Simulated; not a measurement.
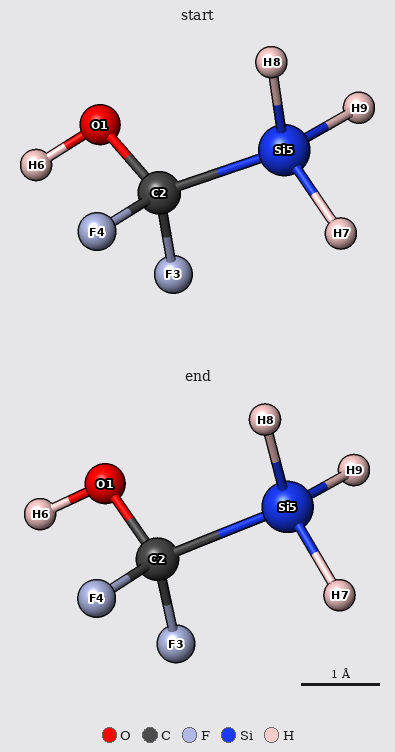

The structure of CH₄F₂OSi (coarse preliminary run) before (top) and after (bottom) a relaxation, at one scale.

A ball-and-stick model, seen at a tilt.

The start comes from a force field.

The calculation used RKS PBE-D4/def2-SVP.

Input
```yaml
crystal:
  periodic: [false, false, false]
  atoms:
    - {symbol: O, position_ang: [0.455500, 1.664100, -0.125500]}
    - {symbol: C, position_ang: [0.185600, 0.356800, -0.509400]}
    - {symbol: F, position_ang: [1.328300, -0.046000, -1.080900]}
    - {symbol: F, position_ang: [-0.626300, 0.424900, -1.539900]}
    - {symbol: Si, position_ang: [-0.370600, -0.871400, 0.737700]}
    - {symbol: H, position_ang: [0.687300, 2.122900, -0.979000]}
    - {symbol: H, position_ang: [-0.523100, -2.231300, 0.190800]}
    - {symbol: H, position_ang: [-1.645100, -0.478200, 1.361100]}
    - {symbol: H, position_ang: [0.596800, -0.988200, 1.928100]}
basis:
  gaussian: {orbitals: def2-SVP}
hamiltonian: {xc: pbe, dispersion: d4}
relax: {f_tol: 0.03, max_steps: 200}
```

Command:
```bash
dft run in.yaml --threads 4 --pin off --events-out ev --progress --plain --max-ram 10444MiB
```

Question: What changed between the two?

Answer: The energy falls by 0.561 eV in 4 accepted moves (5 points after the start). Largest force component: 3.2 eV/Å at the start, 0.012 eV/Å at the end. The line search rejected the trial step at point 3 of the run, counted from 0. The largest move after the best rigid fit is that of H6, 0.17 Å. Largest moves by element: H 0.17 Å, F 0.12 Å, O 0.10 Å, C 0.07 Å, Si 0.07 Å. Among the contacts that change: C2–Si5 1.837 → 1.937 Å, C2–F4 1.314 → 1.386 Å, C2–F3 1.340 → 1.387 Å, Si5–H9 1.538 → 1.500 Å. Bond angles that change, for instance: O1–C2–Si5 120.0° → 111.2°, H8–Si5–H9 103.7° → 110.8°, O1–C2–F3 103.6° → 110.4°.

Time and hardware: the run behind this (9 atoms in its input) took 8 s of wall time on 4 threads of Arm Neoverse V1. The host was shared with other jobs. The program was a development build.
